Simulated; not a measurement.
**CaAgI2 (charge +1): geometry relaxation (part 1 of 3)**

CaAgI2 (I4/mcm, 8 atoms in the cell, total charge +1), computed with DFT, PBE, paw_fr, spin-orbit coupling.

The structure is a generated one, with these elements put on the sites of a known structure type; it need not be a known phase.

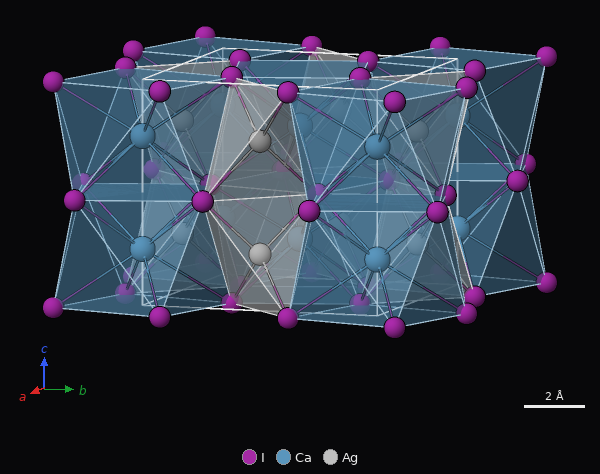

**Figure 1.** The structure as given in the input (polyhedral view of the cell 2 times as large as that of the calculation, set on its symmetry axes, seen slightly off an axis; polyhedra are completed across the faces of the cell).

## The input
```yaml
crystal:
  lattice:
    - [-4.135471, 4.135471, 3.798286]
    - [4.135471, -4.135471, 3.798286]
    - [4.135471, 4.135471, -3.798286]
  atoms:
    - { symbol: I, position: [0.682, 0.182, 0.864] }
    - { symbol: I, position: [0.182, 0.318, 0.5] }
    - { symbol: I, position: [0.318, 0.818, 0.136] }
    - { symbol: I, position: [0.818, 0.682, 0.5] }
    - { symbol: Ca, position: [0.25, 0.25, 0.0] }
    - { symbol: Ca, position: [0.75, 0.75, 0.0] }
    - { symbol: Ag, position: [0.25, 0.75, 0.5] }
    - { symbol: Ag, position: [0.75, 0.25, 0.5] }
  symmetry: { tolerance: 0.0003 }
kpoints:
  mp_grid: { grid: [3, 3, 3], shift: [0, 0, 0] }
magnetization:
  noncollinear: true
  spin_orbit: true
scf:
  occupations: { method: fermi_dirac }
hamiltonian:
  pseudopotentials: { kind: paw_fr }
  xc: pbe
total_charge: 1
basis:
  ecutwfc: 420
output:
  forces: true
  stress: true
  eigenvalues: true
relax:
  max_steps: 40
  cell: {}
```

Hardware: 1 thread of an x86-64 CPU, shared host.

Launch command:
```bash
dft run input.yaml --threads 1 --pin off --max-ram 2560MiB --backend cpu --events-out ev --progress --plain --runs-dir out
```

## What the program printed
```
Engine: dft, x86_64-unknown-linux-gnu
Pseudopotentials: kind: paw_fr
Pseudopotential: I, paw_fr, valence charge 17, recommended cutoff 420 eV (normal), I.paw#standard-fr
Pseudopotential: Ca, paw_fr, valence charge 10, recommended cutoff 420 eV (normal), Ca.paw#standard-fr
Pseudopotential: Ag, paw_fr, valence charge 19, recommended cutoff 420 eV (normal), Ag.paw#standard-fr
Functional definition: PBE
  parameter kappa = 0.804
  parameter beta = 0.06672455060314922
  exchange = pbe_x(kappa = kappa, mu = beta*pi^2/3)
  correlation = pbe_c(beta = beta)
non-collinear run that drives no moment, with spin-orbit: no starting moment large enough to seed its density (crystal.atoms[].spin), no starting occupations that ask for one, no magnetisation constraint and no magnetic field, so the semilocal B_xc is pinned to zero
Crystal: 8 atoms, lattice volume = 259.835 Å³
Basis set: ecut = 420 eV, 5097 PW (Γ), exchange–correlation on 96×96×96 points (8 copies of the dense FFT grid, shifted against one another)
Bands: 150, of which v1, the nominal top of the filled ones, is band 125 counted from 1 (124 counted from 0)
Symmetry: 16 space group operations + 16 with time reversal
Magnetic group: BNS 140.542 (UNI 1202), of the structure as read, at distance tolerance 1.9e-3 Å
k-points: 6 of 27
Projection manifold: j_resolved (fully-relativistic pseudo-atomic orbitals)
Non-local potential: I, projectors of the file, l = 0: 2, l = 1: 4, l = 2: 4, l = 3: 4
Non-local potential: Ca, projectors of the file, l = 0: 3, l = 1: 4, l = 2: 4
Non-local potential: Ag, projectors of the file, l = 0: 3, l = 1: 4, l = 2: 4, l = 3: 2
PAW form: soft (Blöchl's): semilocal exchange-correlation on the pseudo side does not see the compensation charge
PAW one-centre angular grid: I, 590 points (default); XC on 96 Gauss nodes
PAW one-centre angular grid: Ca, 110 points (default); XC on 64 Gauss nodes
PAW one-centre angular grid: Ag, 590 points (default); XC on 96 Gauss nodes
Initial density: superposition of atomic densities (chi_scale 0.1, normalization cell, long waves kept (reshape's long-wave potential 0.01 eV rms))
Initial wavefunctions: pseudopotential atomic-orbital guess
Functional: x = pbe(κ = 0.804, μ = 0.2195149727645171), c = pbe(β = 0.06672455060314922)
SCF iter   1: F=—  HF=-48905.154631 eV  |F-HF|=—  |Δ(HF+E_count)|=         —  Δρ=7.75e-2  dr2=3.11e1  dr2_m=0.00e0 (ungated)  ethr=3.10e-3  |M|=0.00e0 ∫|m|=0.00e0 μB  |m|>n=0.0e0 m-floor=0.0e0 τ_xc=0.0e0  β_m=0.30  ⟨swp⟩=11.3  Hψ=2858  notcnv=0  defer=30
preconditioner: auto → Kerker (q_TF=auto, 2.415 Å⁻¹)  [metal: Δε(μ)=0.237 eV  Ē_g=6.123 eV  σ=0.100 eV  W_gap=0.48  n_scr=62 (ndim 8)  ℏωp=16.8 eV  f_vac=0.000  D(μ)=3.76/eV (n_scr^D=16)]
spin=Noncollinear: Kerker preconditioning applied to the charge; magnetization (m_x, m_y, m_z) channels mix plain (no charge-response kernel on spin).
SCF iter   2: F=—  HF=-48900.193456 eV  |F-HF|=—  |Δ(HF+E_count)|=    4.96e0  Δρ=3.96e-2  dr2=8.95e0  dr2_m=0.00e0 (ungated)  ethr=3.10e-3  |M|=0.00e0 ∫|m|=0.00e0 μB  |m|>n=0.0e0 m-floor=0.0e0 τ_xc=0.0e0  β_m=0.45  ⟨swp⟩=3.8  Hψ=847  notcnv=0
SCF iter   3: F=—  HF=-48897.944897 eV  |F-HF|=—  |Δ(HF+E_count)|=    2.25e0  Δρ=1.38e-2  dr2=1.45e0  dr2_m=0.00e0 (ungated)  ethr=3.10e-3  |M|=0.00e0 ∫|m|=0.00e0 μB  |m|>n=0.0e0 m-floor=0.0e0 τ_xc=0.0e0  β_m=0.65  ⟨swp⟩=4.2  Hψ=887  notcnv=0
SCF iter   4: F=—  HF=-48897.575241 eV  |F-HF|=—  |Δ(HF+E_count)|=   3.70e-1  Δρ=5.62e-3  dr2=2.57e-1  dr2_m=0.00e0 (ungated)  ethr=1.16e-3  |M|=0.00e0 ∫|m|=0.00e0 μB  |m|>n=0.0e0 m-floor=0.0e0 τ_xc=0.0e0  β_m=0.72  ⟨swp⟩=4.7  Hψ=739  notcnv=0
SCF iter   5: F=—  HF=-48897.515780 eV  |F-HF|=—  |Δ(HF+E_count)|=   5.95e-2  Δρ=2.75e-3  dr2=4.98e-2  dr2_m=0.00e0 (ungated)  ethr=2.06e-4  |M|=0.00e0 ∫|m|=0.00e0 μB  |m|>n=0.0e0 m-floor=0.0e0 τ_xc=0.0e0  β_m=0.86  ⟨swp⟩=3.5  Hψ=708  notcnv=0
SCF iter   6: F=—  HF=-48897.513181 eV  |F-HF|=—  |Δ(HF+E_count)|=   2.60e-3  Δρ=1.20e-3  dr2=1.32e-2  dr2_m=0.00e0 (ungated)  ethr=3.98e-5  |M|=0.00e0 ∫|m|=0.00e0 μB  |m|>n=0.0e0 m-floor=0.0e0 τ_xc=0.0e0  β_m=0.93  ⟨swp⟩=2.2  Hψ=729  notcnv=0
SCF iter   7: F=—  HF=-48897.510730 eV  |F-HF|=—  |Δ(HF+E_count)|=   2.45e-3  Δρ=5.05e-4  dr2=1.88e-3  dr2_m=0.00e0 (ungated)  ethr=1.05e-5  |M|=0.00e0 ∫|m|=0.00e0 μB  |m|>n=0.0e0 m-floor=0.0e0 τ_xc=0.0e0  β_m=0.96  ⟨swp⟩=2.3  Hψ=651  notcnv=0
SCF iter   8: F=—  HF=-48897.510521 eV  |F-HF|=—  |Δ(HF+E_count)|=   2.09e-4  Δρ=2.70e-4  dr2=7.30e-4  dr2_m=0.00e0 (ungated)  ethr=1.51e-6  |M|=0.00e0 ∫|m|=0.00e0 μB  |m|>n=0.0e0 m-floor=0.0e0 τ_xc=0.0e0  β_m=0.98  ⟨swp⟩=2.5  Hψ=669  notcnv=0
SCF iter   9: F=—  HF=-48897.510382 eV  |F-HF|=—  |Δ(HF+E_count)|=   1.39e-4  Δρ=1.46e-4  dr2=2.14e-4  dr2_m=0.00e0 (ungated)  ethr=5.84e-7  |M|=0.00e0 ∫|m|=0.00e0 μB  |m|>n=0.0e0 m-floor=0.0e0 τ_xc=0.0e0  β_m=0.97  ⟨swp⟩=2.0  Hψ=473  notcnv=0
SCF iter  10: F=—  HF=-48897.510337 eV  |F-HF|=—  |Δ(HF+E_count)|=   4.59e-5  Δρ=6.53e-5  dr2=2.52e-5  dr2_m=0.00e0 (ungated)  ethr=1.71e-7  |M|=0.00e0 ∫|m|=0.00e0 μB  |m|>n=0.0e0 m-floor=0.0e0 τ_xc=0.0e0  β_m=0.99  ⟨swp⟩=2.2  Hψ=661  notcnv=0
SCF iter  11: F=—  HF=-48897.510180 eV  |F-HF|=—  |Δ(HF+E_count)|=   1.57e-4  Δρ=1.28e-5  dr2=8.09e-7  dr2_m=0.00e0 (ungated)  ethr=2.02e-8  |M|=0.00e0 ∫|m|=0.00e0 μB  |m|>n=0.0e0 m-floor=0.0e0 τ_xc=0.0e0  β_m=0.99  ⟨swp⟩=2.7  Hψ=676  notcnv=0
SCF iter  12: F=-48897.510180 eV  HF=-48897.510180 eV  |F-HF|=3.56e-8  |Δ(HF+E_count)|=   2.83e-8  Δρ=4.00e-6  dr2=5.95e-8  dr2_m=0.00e0 (ungated)  ethr=8.00e-11  |M|=0.00e0 ∫|m|=0.00e0 μB  |m|>n=0.0e0 m-floor=0.0e0 τ_xc=0.0e0  ⟨swp⟩=9.0  Hψ=2527  notcnv=0
SCF 1 converged in 12 iterations: F = -48897.510180 eV  dr2 = 5.95e-8
  greatest PAW one-centre occupation: 1.000 electrons in one spin orbital (limit 2), on the Ag atom at site 7 (counted from 0), in its partial waves of l = 0
relax step   1: F+E_penalty+E_count = -48897.51017999 eV  Δ(F+E_penalty+E_count) = +0.000e0 eV  max|allowed force component| = 2.304e-1 eV/Å  Δτ_max = 0.0000 Å  P = +0.397 GPa  Ω = 259.835 Å³  (12 SCF iters, dr2 threshold 1.00e-7 eV, accepted)
Crystal: 8 atoms, lattice volume = 256.907 Å³
Basis set: ecut = 420 eV, 5057 PW (Γ), exchange–correlation on 96×96×96 points (8 copies of the dense FFT grid, shifted against one another)
Projection manifold: j_resolved (fully-relativistic pseudo-atomic orbitals)
Initial density: handed on by an earlier stage of this run
Initial wavefunctions: those handed on with the density
iter 1 solved again at ethr=1.88e-5 eV; its pass at ethr=3.10e-3 eV (dr2=2.35e-2 eV) is discarded
SCF iter   1: F=—  HF=-48897.732475 eV  |F-HF|=—  |Δ(HF+E_count)|=         —  Δρ=3.75e-3  dr2=2.40e-2  dr2_m=0.00e0 (ungated)  ethr=1.88e-5  |M|=0.00e0 ∫|m|=0.00e0 μB  |m|>n=0.0e0 m-floor=0.0e0 τ_xc=0.0e0  β_m=0.30  ⟨swp⟩=1.7  Hψ=2264  notcnv=0
preconditioner: auto → Resta (q_TF=auto, 2.420 Å⁻¹)  ε∞=5.8  [insulator: Δε(μ)=0.229 eV  Ē_g=7.704 eV  σ=0.100 eV  W_gap=0.51  n_scr=62 (ndim 8)  ℏωp=16.9 eV  f_vac=0.000  D(μ)=2.98/eV (n_scr^D=12)  ε∞_Penn≈5.8]
spin=Noncollinear: Resta preconditioning applied to the charge; magnetization (m_x, m_y, m_z) channels mix plain (no charge-response kernel on spin).
SCF iter   2: F=—  HF=-48897.728975 eV  |F-HF|=—  |Δ(HF+E_count)|=   3.50e-3  Δρ=2.55e-3  dr2=1.06e-2  dr2_m=0.00e0 (ungated)  ethr=1.88e-5  |M|=0.00e0 ∫|m|=0.00e0 μB  |m|>n=0.0e0 m-floor=0.0e0 τ_xc=0.0e0  β_m=0.57  ⟨swp⟩=1.0  Hψ=450  notcnv=0
SCF iter   3: F=—  HF=-48897.726856 eV  |F-HF|=—  |Δ(HF+E_count)|=   2.12e-3  Δρ=3.86e-4  dr2=3.77e-4  dr2_m=0.00e0 (ungated)  ethr=8.46e-6  |M|=0.00e0 ∫|m|=0.00e0 μB  |m|>n=0.0e0 m-floor=0.0e0 τ_xc=0.0e0  β_m=0.66  ⟨swp⟩=2.0  Hψ=609  notcnv=0
SCF iter   4: F=—  HF=-48897.726710 eV  |F-HF|=—  |Δ(HF+E_count)|=   1.46e-4  Δρ=1.22e-4  dr2=6.51e-5  dr2_m=0.00e0 (ungated)  ethr=3.02e-7  |M|=0.00e0 ∫|m|=0.00e0 μB  |m|>n=0.0e0 m-floor=0.0e0 τ_xc=0.0e0  β_m=0.83  ⟨swp⟩=2.0  Hψ=620  notcnv=0
SCF iter   5: F=—  HF=-48897.726712 eV  |F-HF|=—  |Δ(HF+E_count)|=   2.54e-6  Δρ=3.58e-5  dr2=4.87e-6  dr2_m=0.00e0 (ungated)  ethr=5.21e-8  |M|=0.00e0 ∫|m|=0.00e0 μB  |m|>n=0.0e0 m-floor=0.0e0 τ_xc=0.0e0  β_m=0.89  ⟨swp⟩=2.2  Hψ=660  notcnv=0
SCF iter   6: F=-48897.726713 eV  HF=-48897.726713 eV  |F-HF|=1.26e-7  |Δ(HF+E_count)|=   2.03e-7  Δρ=1.12e-5  dr2=4.54e-7  dr2_m=0.00e0 (ungated)  ethr=6.40e-10  |M|=0.00e0 ∫|m|=0.00e0 μB  |m|>n=0.0e0 m-floor=0.0e0 τ_xc=0.0e0  ⟨swp⟩=8.0  Hψ=1885  notcnv=0
SCF 2 converged in 6 iterations: F = -48897.726713 eV  dr2 = 4.54e-7
relax step   2: F+E_penalty+E_count = -48897.72671258 eV  Δ(F+E_penalty+E_count) = -2.165e-1 eV  max|allowed force component| = 3.257e-2 eV/Å  Δτ_max = 0.0896 Å  P = -0.102 GPa  Ω = 256.907 Å³  energy of the carried Pulay correction = +4.344e-4 eV  (6 SCF iters, dr2 threshold 8.00e-7 eV, accepted)
[... from here on the SCF iterations and repeated set-up lines of each step are left out, up to the last step ...]
SCF 3 converged in 6 iterations: F = -48897.938033 eV  dr2 = 4.43e-7
relax step   3: F+E_penalty+E_count = -48897.93803256 eV  Δ(F+E_penalty+E_count) = -2.113e-1 eV  max|allowed force component| = 9.486e-3 eV/Å  Δτ_max = 0.0354 Å  P = -0.155 GPa  Ω = 253.436 Å³  energy of the carried Pulay correction = +9.557e-4 eV  (6 SCF iters, dr2 threshold 4.68e-7 eV, accepted)
SCF 4 converged in 7 iterations: F = -48898.827425 eV  dr2 = 2.21e-7
relax step   4: F+E_penalty+E_count = -48898.82742467 eV  Δ(F+E_penalty+E_count) = -8.894e-1 eV  max|allowed force component| = 2.162e-3 eV/Å  Δτ_max = 0.1097 Å  P = +0.569 GPa  Ω = 239.525 Å³  energy of the carried Pulay correction = +3.118e-3 eV  (7 SCF iters, dr2 threshold 5.81e-7 eV, accepted)
SCF 5 converged in 8 iterations: F = -48898.188064 eV  dr2 = 8.07e-8
relax step   5: F+E_penalty+E_count = -48898.18806430 eV  Δ(F+E_penalty+E_count) = +6.394e-1 eV  max|allowed force component| = 2.943e-1 eV/Å  Δτ_max = 0.1991 Å  P = +0.283 GPa  Ω = 247.970 Å³  energy of the carried Pulay correction = +1.791e-3 eV  (8 SCF iters, dr2 threshold 8.00e-7 eV, rejected (line search))
SCF 6 converged in 10 iterations: F = -48898.390687 eV  dr2 = 1.34e-11
relax step   6: F+E_penalty+E_count = -48898.39068704 eV  Δ(F+E_penalty+E_count) = +4.367e-1 eV  max|allowed force component| = 3.521e-3 eV/Å  Δτ_max = 0.0169 Å  P = -0.356 GPa  Ω = 247.073 Å³  energy of the carried Pulay correction = +1.930e-3 eV  (10 SCF iters, accepted)
SCF 7 converged in 6 iterations: F = -48898.581078 eV  dr2 = 8.79e-8
relax step   7: F+E_penalty+E_count = -48898.58107801 eV  Δ(F+E_penalty+E_count) = -1.904e-1 eV  max|allowed force component| = 1.807e-3 eV/Å  Δτ_max = 0.0077 Å  P = +0.012 GPa  Ω = 243.828 Å³  energy of the carried Pulay correction = +2.436e-3 eV  (6 SCF iters, dr2 threshold 3.42e-7 eV, accepted)
SCF 8 converged in 8 iterations: F = -48898.581495 eV  dr2 = 2.76e-11
relax step   8: F+E_penalty+E_count = -48898.58149532 eV  Δ(F+E_penalty+E_count) = -4.173e-4 eV  max|allowed force component| = 6.028e-4 eV/Å  Δτ_max = 0.0028 Å  P = +0.030 GPa  Ω = 243.817 Å³  energy of the carried Pulay correction = +2.438e-3 eV  (8 SCF iters, rejected (line search))
SCF 9 converged in 8 iterations: F = -48898.570371 eV  dr2 = 1.54e-11
relax step   9: F+E_penalty+E_count = -48898.57037071 eV  Δ(F+E_penalty+E_count) = +1.071e-2 eV  max|allowed force component| = 1.564e-4 eV/Å  Δτ_max = 0.0020 Å  P = +0.000 GPa  Ω = 244.012 Å³  energy of the carried Pulay correction = +2.407e-3 eV  (8 SCF iters, accepted)
Projection manifold: j_resolved (fully-relativistic pseudo-atomic orbitals)
Initial wavefunctions: pseudopotential atomic-orbital guess (no wavefunctions were taken with the density)
iter 1 solved again at ethr=4.58e-7 eV; its pass at ethr=3.10e-3 eV (dr2=5.72e-4 eV) is discarded
```

The run behind this (8 atoms in its input) took 7.5 min (wall time) on one thread (processor not recorded). The program was a development build.
